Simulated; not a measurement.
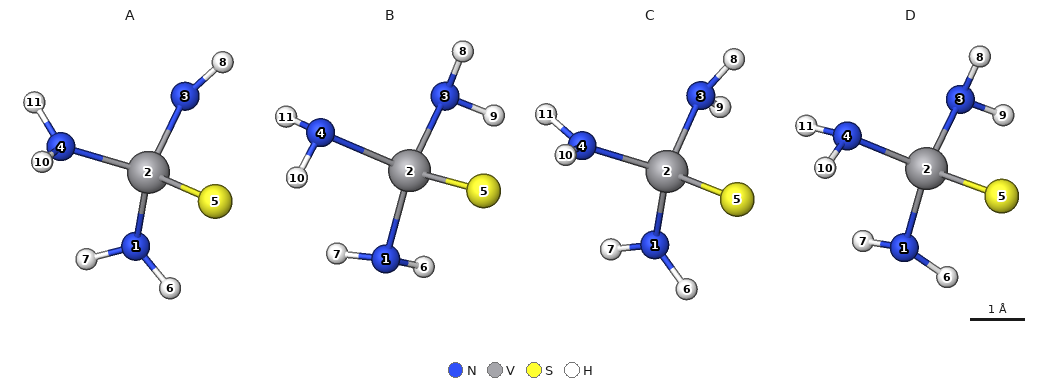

4 geometries from one relaxation of VN$_{3}$H$_{6}$S (coarse preliminary run), in shuffled order. The picture is a ball-and-stick view, seen at a tilt.

The start comes from a force field.

The calculation used an electronic-structure code, RKS PBE-D4/def2-SVP. (force threshold 0.03 eV/Å; at most 200 steps)

Order the frames from highest to lowest energy.

Answer. B, D, C, A. They are steps 0, 2, 5, 10, at +44.2 kcal/mol, +12.5 kcal/mol, +1.55 kcal/mol relative to the last. After 10 geometry steps the energy has fallen by 44.2 kcal/mol. Largest force component: 2.9 eV/Å at the start, 0.0075 eV/Å at the end. H9 moves most after the best rigid fit: 1.04 Å. Largest moves by element: H 1.04 Å, N 0.49 Å, S 0.26 Å, V 0.08 Å. Some distances before and after: V2–N4 2.079 → 1.837 Å, V2–N3 2.043 → 1.837 Å, N1–V2 1.986 → 1.837 Å, N3–H8 1.107 → 1.025 Å. Bond angles that change, for instance: V2–N4–H11 101.3° → 122.0°, V2–N4–H10 104.1° → 123.9°, V2–N1–H6 109.6° → 123.9°.

Timing: the run behind this (11 atoms in its input) took 24 s (wall time) on 4 threads of Arm Neoverse V1. Command: `dft run in.yaml --threads 4 --pin off --events-out ev --progress --plain --max-ram 11315MiB`. The host was shared, and the program was a development build.
